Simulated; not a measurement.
Run report: TaNH4Cl4O, molecular dynamics (part 1 of 4)

The run: molecular dynamics of TaNH4Cl4O. Method and program: RKS PBE/def2-SVP.

It belongs to a series of runs on one base structure; here: dynamics from the highest image of the converged band.

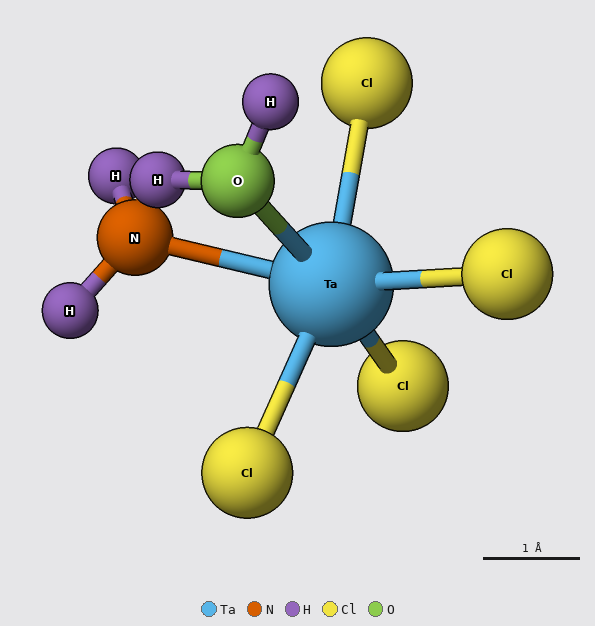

The starting structure (ball-and-stick view, seen at a tilt). Sticks mark near contacts. Bond lengths as drawn: Cl–Ta 2.32 to 2.37 Å, H–N 1.03 Å, H–O 0.98 to 1.15 Å, N–Ta 2.16 Å and O–Ta 2.21 Å.

**Input file**
```yaml
crystal:
  periodic: [false, false, false]
  atoms:
    - { symbol: Ta, position_ang: [-0.003899, -0.175395, 0.167294] }
    - { symbol: "N", position_ang: [2.141177, -0.022554, 0.328321] }
    - { symbol: H, position_ang: [2.525638, 0.52508, 1.108109] }
    - { symbol: H, position_ang: [2.663101, 0.179679, -0.53319] }
    - { symbol: Cl, position_ang: [0.023851, 0.470963, 2.4218] }
    - { symbol: Cl, position_ang: [0.506423, -0.773337, -2.069165] }
    - { symbol: Cl, position_ang: [-0.738912, 1.909732, -0.523065] }
    - { symbol: Cl, position_ang: [-1.924878, -1.486703, 0.298072] }
    - { symbol: O, position_ang: [0.995317, -2.049851, 0.768021] }
    - { symbol: H, position_ang: [0.884792, -2.891601, 0.287603] }
    - { symbol: H, position_ang: [1.911391, -1.385212, 0.5809] }
basis:
  gaussian: { orbitals: def2-SVP }
hamiltonian:
  xc: pbe
md:
  timestep: 0.5
  n_steps: 200
  ensemble: nve
  temperature: 100.0
  initial_velocities: maxwell_boltzmann
  seed: 9257
```

Run on 4 threads of Arm Neoverse V2, 24 GiB of memory available, shared host.

Launched with:
```bash
dft run input.yaml --threads 4 --pin off --max-ram 5120MiB --backend cpu --events-out ev --progress --plain --runs-dir out
```

**The program's output**
```
Engine: dft, aarch64-unknown-linux-gnu
Functional definition: PBE
  parameter kappa = 0.804
  parameter beta = 0.06672455060314922
  exchange = pbe_x(kappa = kappa, mu = beta*pi^2/3)
  correlation = pbe_c(beta = beta)
1631 factors; their error is unknown
mean field evaluation 1: about -55199.2374 eV, gradient 7.7e1 eV
mean field evaluation 2: about -54961.3257 eV, gradient 2.8e2 eV
mean field evaluation 4: about -55204.9591 eV, gradient 5.0e1 eV
mean field evaluation 8: about -55210.8340 eV, gradient 9.0e-1 eV
mean field evaluation 16: about -55210.7456 eV, gradient 2.0e-3 eV
mean field -55210.74562249 eV, -2028.9574784389 hartree, gradient 3.4e-5 eV, S^2 0.000000; 0 other end points of the search recorded, 0 dependent functions left out
the calculation of the forces begins
reference -55210.74569046 eV, -2028.9574809368 hartree; 50, 50 occupied and 102, 102 virtual orbitals, 1631 factors
md step     0: t =     0.00 fs  T =   100.0 K  F+E_penalty+E_count = -55210.74562249 eV  E_kin = 0.116334 eV  conserved = -55210.62928849 eV  (32 SCF iters)
these checks for a lower state are left out or cut short: starts, cluster_reference, orbital_swaps, neighbouring_geometries, increment
1631 factors; their error is unknown
mean field -55210.74522323 eV, -2028.9574637665 hartree, gradient 2.2e-5 eV, S^2 0.000000; 0 other end points of the search recorded, 0 dependent functions left out
the calculation of the forces begins
reference -55210.74529120 eV, -2028.9574662644 hartree; 50, 50 occupied and 102, 102 virtual orbitals, 1631 factors
md step     1: t =     0.50 fs  T =    99.7 K  F+E_penalty+E_count = -55210.74522323 eV  E_kin = 0.115964 eV  conserved = -55210.62925901 eV  (32 SCF iters)
[... from here on the SCF iterations and repeated set-up lines of each step are left out, up to the last step ...]
md step     2: t =     1.00 fs  T =    98.7 K  F+E_penalty+E_count = -55210.74402563 eV  E_kin = 0.114823 eV  conserved = -55210.62920297 eV  (34 SCF iters)
md step     3: t =     1.50 fs  T =    97.8 K  F+E_penalty+E_count = -55210.74287446 eV  E_kin = 0.113734 eV  conserved = -55210.62914092 eV  (33 SCF iters)
md step     4: t =     2.00 fs  T =    97.7 K  F+E_penalty+E_count = -55210.74271932 eV  E_kin = 0.113626 eV  conserved = -55210.62909290 eV  (34 SCF iters)
md step     5: t =     2.50 fs  T =    99.0 K  F+E_penalty+E_count = -55210.74429599 eV  E_kin = 0.115224 eV  conserved = -55210.62907157 eV  (33 SCF iters)
md step     6: t =     3.00 fs  T =   102.2 K  F+E_penalty+E_count = -55210.74792697 eV  E_kin = 0.118849 eV  conserved = -55210.62907837 eV  (33 SCF iters)
md step     7: t =     3.50 fs  T =   106.9 K  F+E_penalty+E_count = -55210.75350149 eV  E_kin = 0.124398 eV  conserved = -55210.62910326 eV  (33 SCF iters)
md step     8: t =     4.00 fs  T =   113.0 K  F+E_penalty+E_count = -55210.76063753 eV  E_kin = 0.131510 eV  conserved = -55210.62912777 eV  (33 SCF iters)
md step     9: t =     4.50 fs  T =   120.2 K  F+E_penalty+E_count = -55210.76897352 eV  E_kin = 0.139841 eV  conserved = -55210.62913292 eV  (32 SCF iters)
md step    10: t =     5.00 fs  T =   128.4 K  F+E_penalty+E_count = -55210.77847332 eV  E_kin = 0.149365 eV  conserved = -55210.62910801 eV  (33 SCF iters)
md step    11: t =     5.50 fs  T =   138.0 K  F+E_penalty+E_count = -55210.78959159 eV  E_kin = 0.160530 eV  conserved = -55210.62906150 eV  (34 SCF iters)
md step    12: t =     6.00 fs  T =   149.7 K  F+E_penalty+E_count = -55210.80314959 eV  E_kin = 0.174127 eV  conserved = -55210.62902245 eV  (34 SCF iters)
md step    13: t =     6.50 fs  T =   164.1 K  F+E_penalty+E_count = -55210.81988879 eV  E_kin = 0.190854 eV  conserved = -55210.62903496 eV  (34 SCF iters)
md step    14: t =     7.00 fs  T =   181.1 K  F+E_penalty+E_count = -55210.83982887 eV  E_kin = 0.210691 eV  conserved = -55210.62913804 eV  (34 SCF iters)
md step    15: t =     7.50 fs  T =   199.7 K  F+E_penalty+E_count = -55210.86171441 eV  E_kin = 0.232366 eV  conserved = -55210.62934831 eV  (34 SCF iters)
md step    16: t =     8.00 fs  T =   217.6 K  F+E_penalty+E_count = -55210.88282167 eV  E_kin = 0.253173 eV  conserved = -55210.62964895 eV  (34 SCF iters)
md step    17: t =     8.50 fs  T =   231.5 K  F+E_penalty+E_count = -55210.89929100 eV  E_kin = 0.269308 eV  conserved = -55210.62998281 eV  (34 SCF iters)
md step    18: t =     9.00 fs  T =   238.0 K  F+E_penalty+E_count = -55210.90707669 eV  E_kin = 0.276834 eV  conserved = -55210.63024300 eV  (34 SCF iters)
md step    19: t =     9.50 fs  T =   235.0 K  F+E_penalty+E_count = -55210.90360357 eV  E_kin = 0.273330 eV  conserved = -55210.63027351 eV  (34 SCF iters)
md step    20: t =    10.00 fs  T =   223.6 K  F+E_penalty+E_count = -55210.89000356 eV  E_kin = 0.260073 eV  conserved = -55210.62993103 eV  (35 SCF iters)
md step    21: t =    10.50 fs  T =   209.5 K  F+E_penalty+E_count = -55210.87294101 eV  E_kin = 0.243708 eV  conserved = -55210.62923297 eV  (35 SCF iters)
md step    22: t =    11.00 fs  T =   202.4 K  F+E_penalty+E_count = -55210.86391204 eV  E_kin = 0.235418 eV  conserved = -55210.62849379 eV  (35 SCF iters)
md step    23: t =    11.50 fs  T =   211.6 K  F+E_penalty+E_count = -55210.87434160 eV  E_kin = 0.246129 eV  conserved = -55210.62821234 eV  (34 SCF iters)
md step    24: t =    12.00 fs  T =   240.4 K  F+E_penalty+E_count = -55210.90836610 eV  E_kin = 0.279699 eV  conserved = -55210.62866731 eV  (34 SCF iters)
md step    25: t =    12.50 fs  T =   283.1 K  F+E_penalty+E_count = -55210.95899377 eV  E_kin = 0.329369 eV  conserved = -55210.62962452 eV  (34 SCF iters)
md step    26: t =    13.00 fs  T =   327.5 K  F+E_penalty+E_count = -55211.01156858 eV  E_kin = 0.381033 eV  conserved = -55210.63053597 eV  (34 SCF iters)
md step    27: t =    13.50 fs  T =   361.7 K  F+E_penalty+E_count = -55211.05178572 eV  E_kin = 0.420800 eV  conserved = -55210.63098544 eV  (34 SCF iters)
md step    28: t =    14.00 fs  T =   379.2 K  F+E_penalty+E_count = -55211.07203845 eV  E_kin = 0.441140 eV  conserved = -55210.63089885 eV  (34 SCF iters)
md step    29: t =    14.50 fs  T =   380.3 K  F+E_penalty+E_count = -55211.07287664 eV  E_kin = 0.442432 eV  conserved = -55210.63044502 eV  (34 SCF iters)
md step    30: t =    15.00 fs  T =   370.4 K  F+E_penalty+E_count = -55211.06072093 eV  E_kin = 0.430867 eV  conserved = -55210.62985386 eV  (34 SCF iters)
md step    31: t =    15.50 fs  T =   356.8 K  F+E_penalty+E_count = -55211.04443271 eV  E_kin = 0.415128 eV  conserved = -55210.62930494 eV  (34 SCF iters)
md step    32: t =    16.00 fs  T =   346.9 K  F+E_penalty+E_count = -55211.03249463 eV  E_kin = 0.403598 eV  conserved = -55210.62889645 eV  (34 SCF iters)
md step    33: t =    16.50 fs  T =   346.2 K  F+E_penalty+E_count = -55211.03137150 eV  E_kin = 0.402711 eV  conserved = -55210.62866025 eV  (34 SCF iters)
md step    34: t =    17.00 fs  T =   357.8 K  F+E_penalty+E_count = -55211.04488927 eV  E_kin = 0.416293 eV  conserved = -55210.62859649 eV  (33 SCF iters)
md step    35: t =    17.50 fs  T =   382.9 K  F+E_penalty+E_count = -55211.07415106 eV  E_kin = 0.445445 eV  conserved = -55210.62870591 eV  (34 SCF iters)
md step    36: t =    18.00 fs  T =   419.9 K  F+E_penalty+E_count = -55211.11750211 eV  E_kin = 0.488495 eV  conserved = -55210.62900756 eV  (34 SCF iters)
md step    37: t =    18.50 fs  T =   464.8 K  F+E_penalty+E_count = -55211.17029424 eV  E_kin = 0.540766 eV  conserved = -55210.62952816 eV  (34 SCF iters)
md step    38: t =    19.00 fs  T =   510.9 K  F+E_penalty+E_count = -55211.22463893 eV  E_kin = 0.594385 eV  conserved = -55210.63025371 eV  (34 SCF iters)
md step    39: t =    19.50 fs  T =   549.1 K  F+E_penalty+E_count = -55211.26988155 eV  E_kin = 0.638831 eV  conserved = -55210.63105040 eV  (34 SCF iters)
md step    40: t =    20.00 fs  T =   570.2 K  F+E_penalty+E_count = -55211.29494837 eV  E_kin = 0.663356 eV  conserved = -55210.63159273 eV  (34 SCF iters)
md step    41: t =    20.50 fs  T =   569.1 K  F+E_penalty+E_count = -55211.29343184 eV  E_kin = 0.662010 eV  conserved = -55210.63142174 eV  (34 SCF iters)
md step    42: t =    21.00 fs  T =   550.0 K  F+E_penalty+E_count = -55211.27016079 eV  E_kin = 0.639869 eV  conserved = -55210.63029135 eV  (34 SCF iters)
md step    43: t =    21.50 fs  T =   528.9 K  F+E_penalty+E_count = -55211.24395376 eV  E_kin = 0.615275 eV  conserved = -55210.62867865 eV  (34 SCF iters)
md step    44: t =    22.00 fs  T =   526.0 K  F+E_penalty+E_count = -55211.23969049 eV  E_kin = 0.611936 eV  conserved = -55210.62775403 eV  (34 SCF iters)
md step    45: t =    22.50 fs  T =   552.6 K  F+E_penalty+E_count = -55211.27114431 eV  E_kin = 0.642814 eV  conserved = -55210.62833066 eV  (34 SCF iters)
md step    46: t =    23.00 fs  T =   601.4 K  F+E_penalty+E_count = -55211.32951603 eV  E_kin = 0.699590 eV  conserved = -55210.62992595 eV  (34 SCF iters)
md step    47: t =    23.50 fs  T =   652.4 K  F+E_penalty+E_count = -55211.39027940 eV  E_kin = 0.758955 eV  conserved = -55210.63132419 eV  (33 SCF iters)
md step    48: t =    24.00 fs  T =   686.8 K  F+E_penalty+E_count = -55211.43081174 eV  E_kin = 0.799022 eV  conserved = -55210.63178956 eV  (34 SCF iters)
md step    49: t =    24.50 fs  T =   696.7 K  F+E_penalty+E_count = -55211.44194548 eV  E_kin = 0.810538 eV  conserved = -55210.63140788 eV  (34 SCF iters)
md step    50: t =    25.00 fs  T =   685.2 K  F+E_penalty+E_count = -55211.42769930 eV  E_kin = 0.797066 eV  conserved = -55210.63063342 eV  (34 SCF iters)
md step    51: t =    25.50 fs  T =   661.1 K  F+E_penalty+E_count = -55211.39895391 eV  E_kin = 0.769107 eV  conserved = -55210.62984662 eV  (33 SCF iters)
md step    52: t =    26.00 fs  T =   634.7 K  F+E_penalty+E_count = -55211.36758102 eV  E_kin = 0.738351 eV  conserved = -55210.62922982 eV  (34 SCF iters)
md step    53: t =    26.50 fs  T =   614.2 K  F+E_penalty+E_count = -55211.34329987 eV  E_kin = 0.714471 eV  conserved = -55210.62882909 eV  (33 SCF iters)
md step    54: t =    27.00 fs  T =   605.1 K  F+E_penalty+E_count = -55211.33262214 eV  E_kin = 0.703975 eV  conserved = -55210.62864667 eV  (34 SCF iters)
md step    55: t =    27.50 fs  T =   610.2 K  F+E_penalty+E_count = -55211.33859469 eV  E_kin = 0.709899 eV  conserved = -55210.62869544 eV  (33 SCF iters)
md step    56: t =    28.00 fs  T =   628.8 K  F+E_penalty+E_count = -55211.36051753 eV  E_kin = 0.731508 eV  conserved = -55210.62900936 eV  (34 SCF iters)
md step    57: t =    28.50 fs  T =   656.6 K  F+E_penalty+E_count = -55211.39348129 eV  E_kin = 0.763867 eV  conserved = -55210.62961474 eV  (34 SCF iters)
md step    58: t =    29.00 fs  T =   685.7 K  F+E_penalty+E_count = -55211.42816191 eV  E_kin = 0.797695 eV  conserved = -55210.63046696 eV  (34 SCF iters)
md step    59: t =    29.50 fs  T =   705.3 K  F+E_penalty+E_count = -55211.45183078 eV  E_kin = 0.820468 eV  conserved = -55210.63136276 eV  (34 SCF iters)
md step    60: t =    30.00 fs  T =   704.8 K  F+E_penalty+E_count = -55211.45183255 eV  E_kin = 0.819951 eV  conserved = -55210.63188141 eV  (33 SCF iters)
md step    61: t =    30.50 fs  T =   679.6 K  F+E_penalty+E_count = -55211.42210095 eV  E_kin = 0.790588 eV  conserved = -55210.63151287 eV  (33 SCF iters)
md step    62: t =    31.00 fs  T =   636.3 K  F+E_penalty+E_count = -55211.37035303 eV  E_kin = 0.740235 eV  conserved = -55210.63011841 eV  (34 SCF iters)
md step    63: t =    31.50 fs  T =   593.7 K  F+E_penalty+E_count = -55211.31910230 eV  E_kin = 0.690664 eV  conserved = -55210.62843815 eV  (34 SCF iters)
md step    64: t =    32.00 fs  T =   572.7 K  F+E_penalty+E_count = -55211.29397064 eV  E_kin = 0.666197 eV  conserved = -55210.62777347 eV  (34 SCF iters)
md step    65: t =    32.50 fs  T =   581.2 K  F+E_penalty+E_count = -55211.30484760 eV  E_kin = 0.676167 eV  conserved = -55210.62868038 eV  (34 SCF iters)
md step    66: t =    33.00 fs  T =   608.4 K  F+E_penalty+E_count = -55211.33805965 eV  E_kin = 0.707738 eV  conserved = -55210.63032184 eV  (34 SCF iters)
md step    67: t =    33.50 fs  T =   633.3 K  F+E_penalty+E_count = -55211.36819610 eV  E_kin = 0.736727 eV  conserved = -55210.63146917 eV  (33 SCF iters)
md step    68: t =    34.00 fs  T =   640.0 K  F+E_penalty+E_count = -55211.37615391 eV  E_kin = 0.744516 eV  conserved = -55210.63163787 eV  (34 SCF iters)
md step    69: t =    34.50 fs  T =   624.2 K  F+E_penalty+E_count = -55211.35726441 eV  E_kin = 0.726167 eV  conserved = -55210.63109768 eV  (33 SCF iters)
md step    70: t =    35.00 fs  T =   591.3 K  F+E_penalty+E_count = -55211.31822989 eV  E_kin = 0.687920 eV  conserved = -55210.63030950 eV  (34 SCF iters)
md step    71: t =    35.50 fs  T =   550.9 K  F+E_penalty+E_count = -55211.27045180 eV  E_kin = 0.640875 eV  conserved = -55210.62957707 eV  (34 SCF iters)
md step    72: t =    36.00 fs  T =   512.4 K  F+E_penalty+E_count = -55211.22516273 eV  E_kin = 0.596144 eV  conserved = -55210.62901839 eV  (34 SCF iters)
md step    73: t =    36.50 fs  T =   483.6 K  F+E_penalty+E_count = -55211.19121759 eV  E_kin = 0.562554 eV  conserved = -55210.62866408 eV  (34 SCF iters)
md step    74: t =    37.00 fs  T =   469.2 K  F+E_penalty+E_count = -55211.17432312 eV  E_kin = 0.545789 eV  conserved = -55210.62853429 eV  (34 SCF iters)
md step    75: t =    37.50 fs  T =   471.0 K  F+E_penalty+E_count = -55211.17656591 eV  E_kin = 0.547899 eV  conserved = -55210.62866724 eV  (34 SCF iters)
md step    76: t =    38.00 fs  T =   487.1 K  F+E_penalty+E_count = -55211.19581211 eV  E_kin = 0.566711 eV  conserved = -55210.62910109 eV  (33 SCF iters)
md step    77: t =    38.50 fs  T =   511.8 K  F+E_penalty+E_count = -55211.22523282 eV  E_kin = 0.595406 eV  conserved = -55210.62982674 eV  (33 SCF iters)
md step    78: t =    39.00 fs  T =   535.5 K  F+E_penalty+E_count = -55211.25369920 eV  E_kin = 0.622986 eV  conserved = -55210.63071307 eV  (33 SCF iters)
md step    79: t =    39.50 fs  T =   547.3 K  F+E_penalty+E_count = -55211.26813320 eV  E_kin = 0.636695 eV  conserved = -55210.63143830 eV  (33 SCF iters)
md step    80: t =    40.00 fs  T =   539.1 K  F+E_penalty+E_count = -55211.25865926 eV  E_kin = 0.627131 eV  conserved = -55210.63152779 eV  (34 SCF iters)
md step    81: t =    40.50 fs  T =   511.4 K  F+E_penalty+E_count = -55211.22561673 eV  E_kin = 0.594966 eV  conserved = -55210.63065065 eV  (33 SCF iters)
md step    82: t =    41.00 fs  T =   476.8 K  F+E_penalty+E_count = -55211.18377520 eV  E_kin = 0.554658 eV  conserved = -55210.62911702 eV  (33 SCF iters)
md step    83: t =    41.50 fs  T =   454.6 K  F+E_penalty+E_count = -55211.15688525 eV  E_kin = 0.528907 eV  conserved = -55210.62797865 eV  (33 SCF iters)
md step    84: t =    42.00 fs  T =   458.9 K  F+E_penalty+E_count = -55211.16205997 eV  E_kin = 0.533897 eV  conserved = -55210.62816342 eV  (33 SCF iters)
md step    85: t =    42.50 fs  T =   487.5 K  F+E_penalty+E_count = -55211.19655762 eV  E_kin = 0.567098 eV  conserved = -55210.62945931 eV  (33 SCF iters)
md step    86: t =    43.00 fs  T =   524.3 K  F+E_penalty+E_count = -55211.24072194 eV  E_kin = 0.609924 eV  conserved = -55210.63079819 eV  (33 SCF iters)
md step    87: t =    43.50 fs  T =   551.8 K  F+E_penalty+E_count = -55211.27331087 eV  E_kin = 0.641919 eV  conserved = -55210.63139183 eV  (33 SCF iters)
md step    88: t =    44.00 fs  T =   560.8 K  F+E_penalty+E_count = -55211.28359990 eV  E_kin = 0.652392 eV  conserved = -55210.63120786 eV  (33 SCF iters)
md step    89: t =    44.50 fs  T =   552.0 K  F+E_penalty+E_count = -55211.27279833 eV  E_kin = 0.642183 eV  conserved = -55210.63061561 eV  (34 SCF iters)
md step    90: t =    45.00 fs  T =   532.2 K  F+E_penalty+E_count = -55211.24904708 eV  E_kin = 0.619093 eV  conserved = -55210.62995405 eV  (34 SCF iters)
md step    91: t =    45.50 fs  T =   509.6 K  F+E_penalty+E_count = -55211.22225445 eV  E_kin = 0.592864 eV  conserved = -55210.62939056 eV  (34 SCF iters)
md step    92: t =    46.00 fs  T =   491.9 K  F+E_penalty+E_count = -55211.20121915 eV  E_kin = 0.572240 eV  conserved = -55210.62897945 eV  (34 SCF iters)
md step    93: t =    46.50 fs  T =   484.6 K  F+E_penalty+E_count = -55211.19248391 eV  E_kin = 0.563737 eV  conserved = -55210.62874675 eV  (34 SCF iters)
md step    94: t =    47.00 fs  T =   490.8 K  F+E_penalty+E_count = -55211.19973427 eV  E_kin = 0.571001 eV  conserved = -55210.62873286 eV  (35 SCF iters)
md step    95: t =    47.50 fs  T =   510.7 K  F+E_penalty+E_count = -55211.22311051 eV  E_kin = 0.594123 eV  conserved = -55210.62898743 eV  (34 SCF iters)
md step    96: t =    48.00 fs  T =   540.7 K  F+E_penalty+E_count = -55211.25850159 eV  E_kin = 0.628969 eV  conserved = -55210.62953297 eV  (33 SCF iters)
md step    97: t =    48.50 fs  T =   573.4 K  F+E_penalty+E_count = -55211.29738062 eV  E_kin = 0.667075 eV  conserved = -55210.63030580 eV  (34 SCF iters)
md step    98: t =    49.00 fs  T =   599.1 K  F+E_penalty+E_count = -55211.32806085 eV  E_kin = 0.696970 eV  conserved = -55210.63109134 eV  (33 SCF iters)
md step    99: t =    49.50 fs  T =   608.4 K  F+E_penalty+E_count = -55211.33926414 eV  E_kin = 0.707758 eV  conserved = -55210.63150643 eV  (34 SCF iters)
md step   100: t =    50.00 fs  T =   597.3 K  F+E_penalty+E_count = -55211.32600699 eV  E_kin = 0.694859 eV  conserved = -55210.63114835 eV  (34 SCF iters)
md step   101: t =    50.50 fs  T =   571.9 K  F+E_penalty+E_count = -55211.29525123 eV  E_kin = 0.665271 eV  conserved = -55210.62998002 eV  (35 SCF iters)
md step   102: t =    51.00 fs  T =   547.6 K  F+E_penalty+E_count = -55211.26566110 eV  E_kin = 0.636996 eV  conserved = -55210.62866518 eV  (34 SCF iters)
md step   103: t =    51.50 fs  T =   540.8 K  F+E_penalty+E_count = -55211.25730282 eV  E_kin = 0.629088 eV  conserved = -55210.62821491 eV  (33 SCF iters)
md step   104: t =    52.00 fs  T =   557.0 K  F+E_penalty+E_count = -55211.27699727 eV  E_kin = 0.648012 eV  conserved = -55210.62898551 eV  (33 SCF iters)
md step   105: t =    52.50 fs  T =   587.1 K  F+E_penalty+E_count = -55211.31325758 eV  E_kin = 0.682977 eV  conserved = -55210.63028032 eV  (33 SCF iters)
```

Run time: the PBE/def2-SVP dynamics run behind this (11 atoms in its input) took 9.4 min on 4 threads of Arm Neoverse V2. The machine was shared, and the program was a development build.
